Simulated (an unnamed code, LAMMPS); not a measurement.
# Free surface of ionic liquid triethylsulfonium formate with water at 340 K (81 atoms): a single point, part 2 of 2

What does DFT give for free surface of ionic liquid triethylsulfonium formate with water at 340 K (81 atoms) as built?

unnamed code; Kohn-Sham DFT, PBE+D4, PAW (set soft_2), plane waves.

The cell: 21 C, 3 S, 50 H and 7 O. The network of contacts between molecules at the start is that of the classical potential that made the cell. Sampling is at Γ alone, for a cell whose shortest periodic width is 9 Å.

So far. Step 3 (Plane-wave single point): Neighbours are counted within 1.34 Å (H-C), 1.21 Å (H-O), 1.85 Å (C-C), 1.68 Å (C-O), 2.21 Å (C-S).

### Step 3. Plane-wave single point (continued)

States in the cell by windows of 1 eV, zero at the Fermi level; the larger projections on atomic orbitals stand beside the total:

```
from (eV)  to (eV)  total   C p  H s   O p  S p  C s
      -18      -17    1.6   0.2  0.2   0.1  0.0  0.0
      -17      -16    5.3   0.4  1.3   0.0  0.3  3.3
      -16      -15    6.7   0.5  1.7   0.0  0.4  4.0
      -15      -14    4.1   0.7  0.9   0.0  0.0  1.7
      -14      -13    1.9   0.3  0.4   0.0  0.0  0.8
      -13      -12    6.4   1.2  2.0   0.0  0.4  2.5
      -12      -11    8.7   1.8  2.7   0.0  0.5  3.1
      -11      -10    2.9   0.7  0.9   0.0  0.2  0.8
      -10       -9    2.9   1.7  0.6   0.0  0.4  0.1
       -9       -8   19.5  10.2  4.1   1.2  1.9  0.9
       -8       -7   16.9   9.9  4.0   0.9  0.9  0.4
       -7       -6   16.1   9.7  4.1   0.6  1.1  0.1
       -6       -5   30.1  15.2  7.2   3.7  2.3  0.1
       -5       -4   28.0  11.8  5.7   6.9  2.3  0.1
       -4       -3    2.5   1.2  0.8   0.4  0.1  0.0
       -3       -2    2.0   0.1  0.1   1.7  0.0  0.0
       -2       -1    4.5   0.0  0.0   4.4  0.0  0.0
       -1        0   14.7   0.1  1.0  13.2  0.0  0.1
        0        1    1.2   0.2  0.2   0.7  0.1  0.1
        1        2    6.9   2.0  0.4   0.0  2.5  0.8
        2        3    8.7   1.5  1.2   0.0  1.7  0.9
        3        4   11.6   1.6  2.8   0.1  0.4  0.9
        4        5   30.3   5.0  5.8   1.2  0.6  1.7
```

With fixed occupations the program's Fermi level is the highest filled level; weight inside the gap is the broadening of levels at its edges.

Between -21 and -18 eV lie 18 more states.

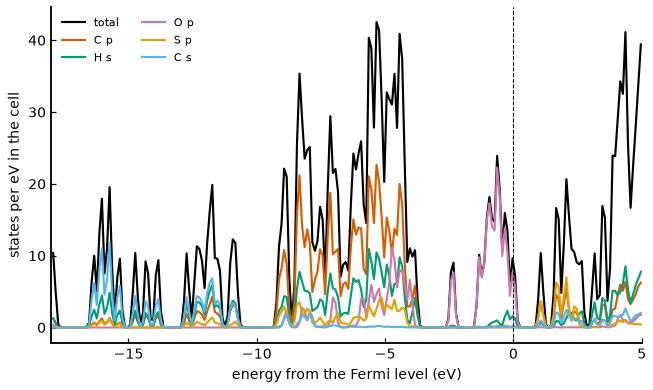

Total and projected density of states, with the broadening of the input.

The levels nearest the highest filled one (over half full), pooled over k-points and spins:

```
level less the highest filled one (eV)  occupation
                                -0.686           2
                                -0.601           2
                                -0.553           2
                                -0.352           2
                                -0.249           2
                                     0           2
                                  1.07           0
                                  1.67           0
                                  1.74           0
                                  2.02           0
                                  2.08           0
                                  2.22           0
```

Planar average of the electrostatic potential energy along the normal, with the Fermi level as zero, after a running mean with a triangular window 4 Å wide at its base:

```
height (Å)  potential energy (eV)
       0.0                   0.20
       0.9                  -0.35
       1.6                   0.18
       2.5                   1.60
       3.4                   2.71
       4.3                   3.07
       5.0                   3.10
       5.9                   3.08
       6.8                   3.01
       7.6                   2.83
       8.4                   2.43
       9.3                   1.92
      10.2                   1.40
      11.0                   0.72
      11.9                   0.01
      12.7                   0.21
      13.6                   1.52
      14.4                   2.45
      15.3                   1.89
      16.2                  -0.11
      16.9                  -1.01
      17.8                   0.22
      18.7                   2.21
      19.6                   2.65
      20.3                   1.78
      21.2                   0.39
```

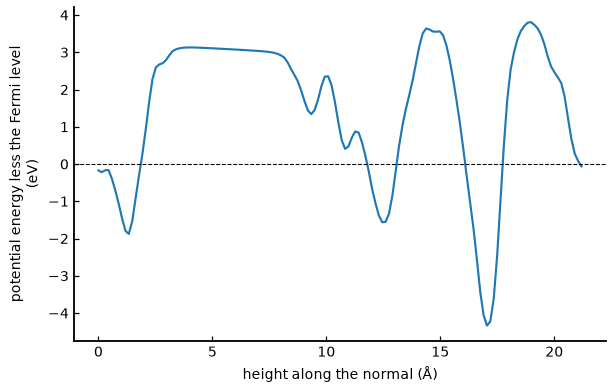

Planar average of the electrostatic potential energy; the dashed line is the Fermi level.

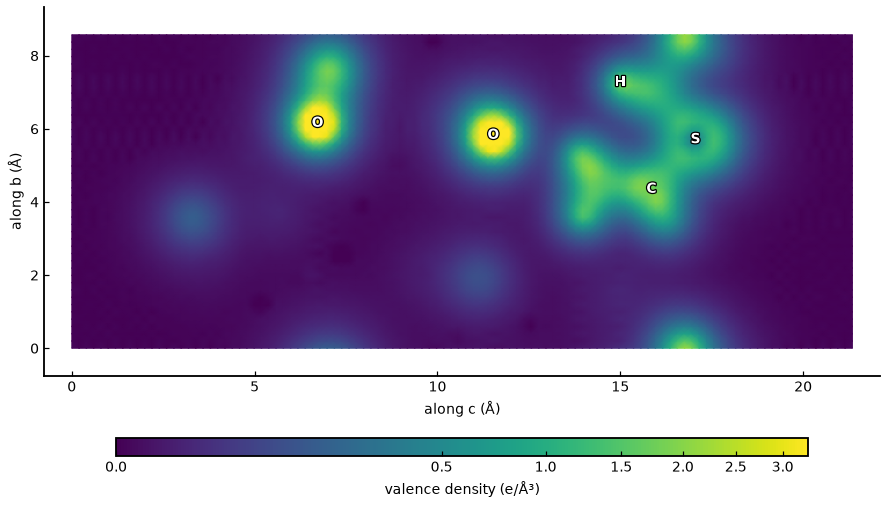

Valence density in the cb plane at fractional x = 0.283, with atoms of S and C and H and O within 0.2 Å of it. It is the smooth field of the valence electrons, not physical close to the nuclei. The colour scale is stretched toward low values.

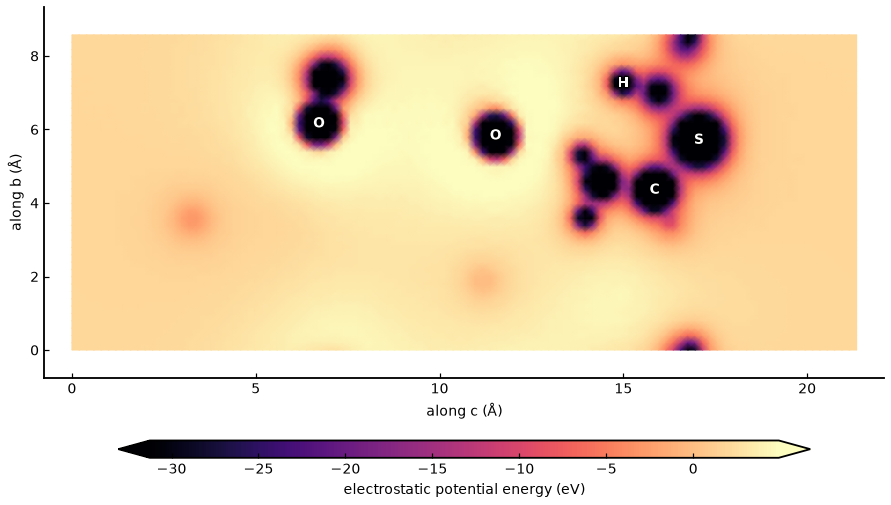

Electrostatic potential energy in the cb plane at fractional x = 0.283, with atoms of S and C and H and O within 0.2 Å of it. With pseudopotentials it is smooth inside the atoms' cores, unlike the true potential.

Mean Löwdin charges: C -0.28, H +0.22, O -0.58, S +0.73 e (they miss 1.6 % of the electrons, so they add up to more than the cell's charge). The largest share in the top eV of filled states is O p (91 % of the projected weight), and in the lowest eV of empty states S p (44 % of the projected weight).

### Step 4. Distances and neighbours

These statistics describe the geometry on which the runs were made.

Normalised to the volume that the atoms fill. Pair distribution functions g(r), in bins of 0.2 Å:

```
r (Å)  total   H-H    H-C   H-O   H-S   C-C    C-O
 0.90   0.17  0.00   0.00  1.54  0.00  0.00   0.00
 1.10   6.52  0.00  19.90  1.40  0.00  0.00   0.00
 1.30   0.59  0.00   0.00  0.00  0.00  0.00  13.25
 1.50   0.81  0.17   0.00  1.23  0.00  9.12   0.00
 1.70   1.58  3.88   0.00  0.00  0.00  0.00   0.00
 1.90   0.80  0.95   0.25  0.38  0.00  0.00   0.00
 2.10   1.44  0.19   3.70  1.79  0.00  0.00   0.00
 2.30   1.31  1.95   0.88  0.00  4.31  0.00   0.00
 2.50   1.00  1.45   0.15  0.69  6.14  0.00   0.00
 2.70   1.22  0.58   1.33  1.58  1.81  2.84   0.00
 2.90   1.04  1.02   0.94  1.56  2.88  0.00   0.00
 3.10   1.01  1.42   0.71  0.77  1.48  0.72   1.06
 3.30   0.81  0.60   0.59  2.01  1.63  1.07   0.68
 3.50   0.82  0.87   0.68  1.43  0.28  0.19   2.02
 3.70   0.88  0.81   0.93  1.07  1.76  0.18   1.53
 3.90   0.91  0.95   0.93  0.77  0.69  1.21   0.91
 4.10   0.97  0.81   1.04  1.05  0.20  1.79   1.28
 4.30   1.08  1.20   1.22  0.96  0.00  0.38   1.88
 4.50   1.12  1.20   0.99  1.32  0.17  1.60   1.56
 4.70   1.07  1.04   1.18  1.39  0.47  0.85   1.26
 4.90   1.03  0.86   1.23  1.41  0.71  0.67   1.31
 5.10   1.04  0.95   1.02  1.58  0.14  1.09   1.50
 5.30   1.02  1.14   0.75  1.25  0.49  1.49   1.13
 5.50   0.98  0.98   0.97  1.12  0.57  0.85   1.50
 5.70   0.95  1.14   0.78  0.86  0.85  0.43   1.61
 5.90   1.05  1.03   0.96  1.31  0.69  1.54   0.91
 6.10   0.87  0.84   0.91  0.87  0.91  0.57   1.50
 6.30   0.78  0.69   0.76  1.04  0.86  0.94   0.53
```

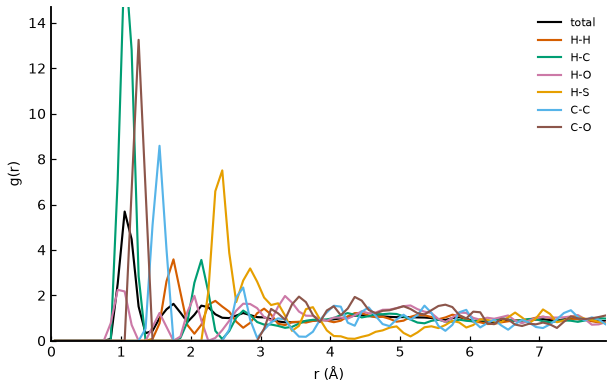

Pair distribution functions, lightly smoothed, with peaks cut at 14.

Bonds by pair of elements; cutoffs follow the first minimum of g(r), held within bounds set by covalent radii, and pairs that aren't listed don't count as bonded:

```
pair A-B  cutoff (Å)  bonds  mean length (Å)  spread (Å)  shortest (Å)  B about A  A about B
     H-C        1.34     48             1.09       0.035          1.02       0.96       2.29
     H-O        1.21      2                1           0             1       0.04      0.286
     C-C        1.85      9             1.52       0.015          1.49      0.857      0.857
     C-O        1.68      6             1.26       0.018          1.24      0.286      0.857
     C-S        2.21      9             1.84       0.038          1.77      0.429          3
```

How many atoms have how many bonded neighbours:

```
element  mean   1  2  3   4
      C  3.86   0  0  3  18
      H     1  50  0  0   0
      O  1.14   6  1  0   0
      S     3   0  0  3   0
```

Bond angles (no mean is given where the spread exceeds 20°):

```
angle  count  mean (°)  spread (°)
C-C-H     45       110           5
H-C-H     36       108         5.2
H-C-S     18       109         4.5
C-C-S      9       111         4.1
C-S-C      9      95.4         2.8
```

Bond length by coordination (bonds to H left out):

```
element  coordination  atoms  mean bond length (Å)
      C             3      3                  1.26
      C             4     18                  1.62
      O             1      6                  1.26
```

Counting bonds as in the table, 86 % of C atoms have 4, all H atoms have 1, 86 % of O atoms have 1 and all S atoms have 3 bonded neighbours. The C-C-H angle averages 110° with a spread of 5°.

A closer look about C6, which bears the longest force: 13 atoms, nearest first, numbered in the order of the input, with positions taken from that point.

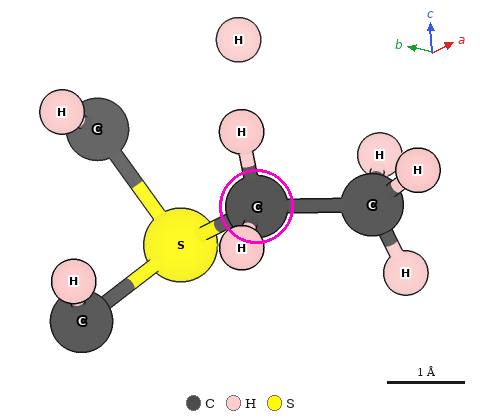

The atoms of the table, within 2.9 Å (arrows a, b, c point along x, y, z); some may hide others; the central atom is ringed.

```
atom      x      y      z  distance (Å)  bonds  Löwdin charge (e)     Fx     Fy  Fz (eV/Å)
  C6   0.00   0.00   0.00          0.00      4              -0.39   0.32  -2.97      -1.48
 H18  -0.06   0.15   1.03          1.04      1               0.23  -0.13   1.05       2.08
 H19  -0.95  -0.55  -0.19          1.11      1               0.24   0.24   0.36      -0.61
  C7   1.22  -0.93  -0.16          1.55      4              -0.47  -0.14   0.55       1.00
  S3   0.19   1.54  -0.88          1.78      3               0.73  -2.37   0.53       0.99
 H20   2.07  -0.35   0.17          2.11      1               0.20   0.70   0.23       0.54
 H22   1.16  -1.82   0.51          2.22      1               0.22  -0.23   0.31      -0.46
 H21   1.53  -1.19  -1.14          2.25      1               0.22  -0.33  -0.58      -1.17
 H12  -2.20   1.31  -0.64          2.64      1               0.23  -0.08  -0.05       0.26
 H17   1.56   1.57   1.56          2.70      1               0.19   0.24  -0.62      -0.03
  C4  -0.08   2.65   0.59          2.72      4              -0.29  -0.20   0.76      -0.48
  C2  -1.61   1.74  -1.45          2.78      4              -0.31   0.52  -0.51      -0.75
 H13  -1.04   2.41   1.16          2.86      1               0.22   0.60   0.28      -1.43
```

The column of bonds counts only the pairs H-C within 1.34 Å, H-O within 1.21 Å, C-C within 1.85 Å, C-O within 1.68 Å, C-S within 2.21 Å; other neighbours, such as metal atoms beside each other in a compound, aren't counted, and periodic images can show an atom twice.

### Step 5. Results

```json
{"free energy per atom": "-157.3513 eV/atom", "r.m.s. force component": "0.9292 eV/Å", "gap (highest filled to lowest empty level)": "1.073 eV", "wall time of the 1 DFT run": "5 s"}
```

In words: Between filled and empty levels lie 1.07 eV (at Γ alone); a semilocal functional tends to put such gaps too low. Counting bonds as in the table, 86 % of C atoms have 4, all H atoms have 1, 86 % of O atoms have 1 and all S atoms have 3 bonded neighbours.

**Limits.** The force components of 0.93 eV/Å r.m.s. hold both thermal displacement and the mismatch between the potential that made the cell and DFT, above all in bond lengths inside molecules.

Wall times of the underlying runs (H50C21S3O7, 81 atoms), on shared hosts:

| program | run | level | k-mesh | cutoff | hardware | wall time |
| --- | --- | --- | --- | --- | --- | --- |
| unnamed code | SCF and DOS | PBE+D4 | 1×1×1 | 420 eV | 8 threads of Arm Neoverse V2 | 5 s |

[Logs are printed without paths, hosts, clocks, repeated set-up lines and the standing remarks that a program may print on its own settings, such as how far it seeks lower states.]

[Hosts, paths, dates, database ids (printed as entryN), source tags and the programs' standing remarks are cut or masked in the printed files.]
